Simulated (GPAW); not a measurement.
# STM contrast on Cr2CCl2 MXene monolayer, part 2 of 2

Aim: Tersoff-Hamann images of Cr2CCl2 MXene monolayer at several biases.

GPAW 26.7.0; GPAW, PAW setups; layer in a repeated cell with vacuum, relaxation of atoms and in-plane cell (the session's first sound run).

So far. Step 2 (Relaxation): The relaxation lowered the energy of the cell by 2.07 eV (energies extrapolated to zero smearing; the optimiser's log prints free energies). The largest force left on a free atom is 0.0073 eV/Å.

### Step 3. The slab's potential (continued)

Level of this step: GPAW, PAW setups; slab in vacuum (GPAW).

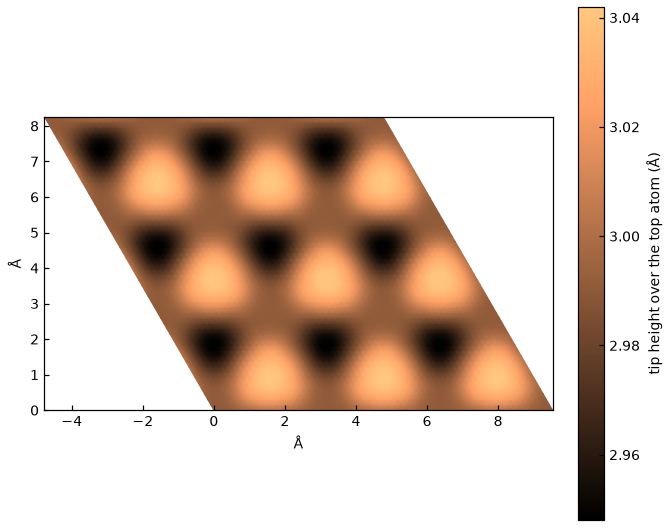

Tip height over the top atom over a1 and a2. Sample bias -0.5 V, constant current at the mean current 3.0 Å over the top atom. The cell is repeated, with its origin at the lower left corner.

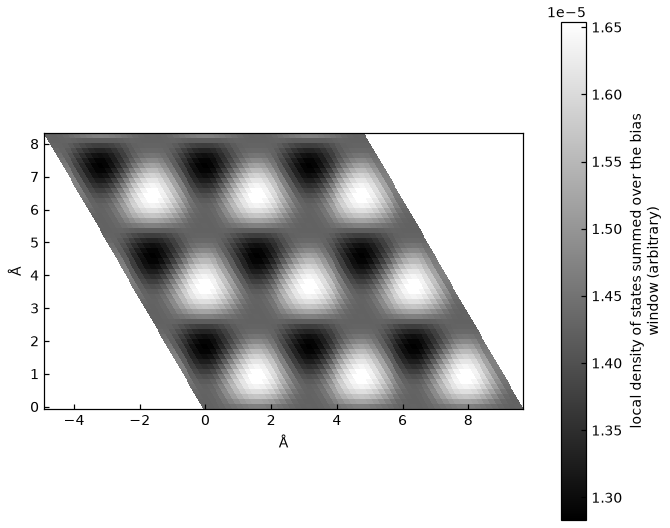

Local density of states summed over the bias window over a1 and a2. Sample bias -0.5 V, constant height 3.0 Å over the top atom. The cell is repeated, with its origin at the lower left corner.

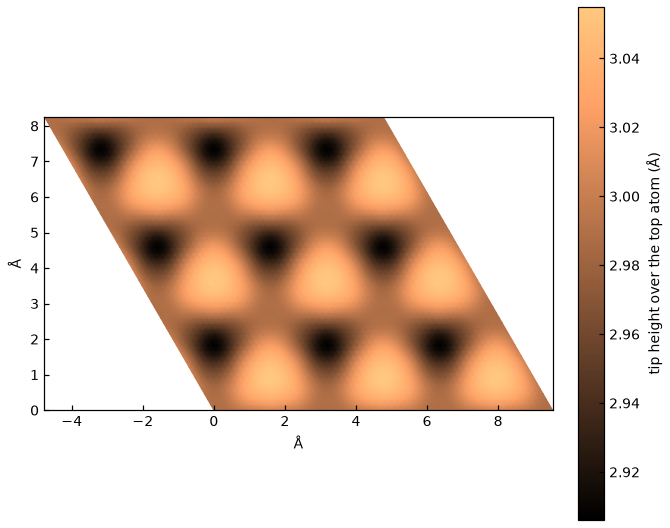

Tip height over the top atom over a1 and a2. Sample bias 0.5 V, constant current at the mean current 3.0 Å over the top atom. The cell is repeated, with its origin at the lower left corner.

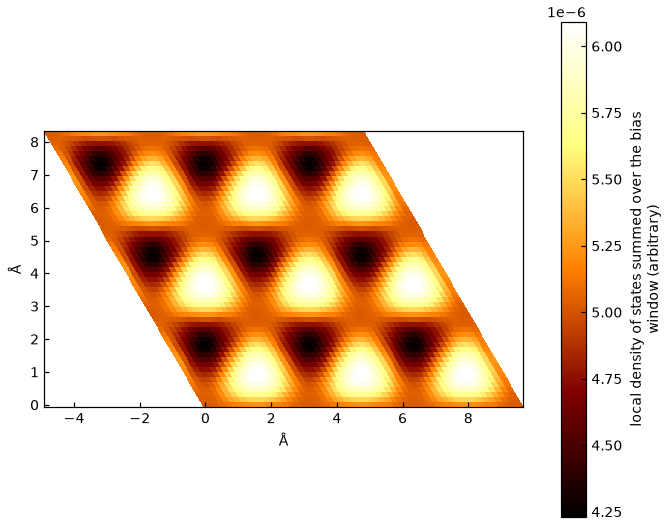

Local density of states summed over the bias window over a1 and a2. Sample bias 0.5 V, constant height 3.0 Å over the top atom. The cell is repeated, with its origin at the lower left corner.

The potential is flat to 8.5e-5 eV/Å where it is read, so the vacuum is wide enough.

### Step 4. A changed run

One more run, with changed settings.

Contents of run.py:

```python
import json
import numpy as np
from ase import Atoms
from gpaw import GPAW, PW
from gpaw.external import ConstantElectricField

slab = Atoms(
    ['Cl', 'Cr', 'C', 'Cr', 'Cl'],
    positions=[
        [-0.00000, 1.83484, 8.00000],
        [1.58902, 0.91743, 9.65187],
        [-0.00000, -0.00000, 10.58319],
        [-0.00000, 1.83484, 11.51451],
        [1.58902, 0.91743, 13.16637]],
    cell=[[3.17805, -0.0, 0.0], [-1.58902, 2.75227, 0.0], [0.0, 0.0, 21.1664]],
    pbc=[True, True, False],
    magmoms=[0.0, 2.0, 0.0, 2.0, 0.0])

slab.calc = GPAW(mode=PW(500), xc='PBE', kpts={'size': (12, 12, 1), 'gamma': True},
                 occupations={'name': 'fermi-dirac', 'width': 0.05}, nbands='160%',
                 convergence={'density': 1e-05}, maxiter=50,
                 poissonsolver={'dipolelayer': 'xy'},
                 external=ConstantElectricField(3.0, [0, 0, 1]),
                 symmetry={'tolerance': 1e-3}, txt='slab.txt')
result = {}
energy = slab.get_potential_energy()
fermi = slab.calc.get_fermi_level()
v = slab.calc.get_electrostatic_potential().mean((0, 1)) - fermi
n = slab.calc.get_pseudo_density().mean((0, 1))
L = slab.cell[2, 2]
z = np.arange(len(v)) * L / len(v)
low, high = slab.positions[:, 2].min(), slab.positions[:, 2].max()
below, above = np.interp([low - 5.8, high + 5.8], z, v)
slopes = [np.interp(x, z, np.gradient(v, z)) for x in (low - 5.8, high + 5.8)]
eps = np.array([[slab.calc.get_eigenvalues(k, s) for k in range(len(slab.calc.get_ibz_k_points()))]
                for s in range(slab.calc.get_number_of_spins())]) - fermi
top, bottom = eps[eps < 0].max(), eps[eps > 0].min()
dipole = slab.get_dipole_moment()[2]
print(f'energy {energy:.4f} eV, Fermi level {fermi:.4f} eV, dipole {dipole:.5f} e A')
print(f'potential 5.8 A off the faces, from the Fermi level: lower {below:.4f} eV, upper {above:.4f} eV')
print(f'slope of the potential there: lower {slopes[0]:.5f}, upper {slopes[1]:.5f} eV/A')
print(f'nearest levels on the mesh: {top:.4f} and {bottom:.4f} eV')
print('magnetic moment', round(slab.get_magnetic_moment(), 3))
result.update(energy=energy, fermi=fermi, dipole=dipole, below=below, above=above, slopes=slopes, edges=[top, bottom],
              z=z.tolist(), v=v.tolist(), n=n.tolist(), positions=slab.positions.tolist(),
              forces=slab.get_forces(apply_constraint=False).tolist(), moments=slab.get_magnetic_moments().tolist())
json.dump(result, open('result.json', 'w'))
```

Command:

```console
$ OMP_NUM_THREADS=1 OPENBLAS_NUM_THREADS=1 python run.py
```

The log of the run:

```text
gpaw.KohnShamConvergenceError: Did not converge!  See text output for help.
```

Elapsed: 22 min, on 1 thread of Arm Neoverse V2, shared host; peak memory 0.62 GiB.

No converged result was reached; the numbers in the log don't describe the system.

The fault put into the input: a field far too strong, under a cap of 50 iterations, which ended the run (field = 3.0).

### Step 5. Outcome

```
work function, upper and lower face : 5.208 and 5.200 eV
dipole along the normal             : -4.4e-5 e Å, near the numerical noise
corrugation at -0.5 V               : 0.0958 Å
corrugation at 0.5 V                : 0.151 Å
```

In words: The corrugation at constant current is largest at 0.5 V, where the tip height varies by 0.15 Å over the cell. Negative sample bias images filled states, positive bias empty ones. The images are of Tersoff-Hamann type: an s-wave tip, no tip-sample forces, heights closer than in a microscope. The starting lattice was a guess from atomic radii; the relaxation moved it by 12 %. One magnetic start was tried; another order may lie lower. The layer's cell and atoms come from the relaxation; spin-orbit coupling and temperature are left out.

[Logs are printed without paths, hosts, clocks, repeated set-up lines and the standing remarks that a program may print on its own settings, such as how far it seeks lower states.]

[Hosts, paths, dates, database ids (printed as entryN), source tags and the programs' standing remarks are cut or masked in the printed files.]
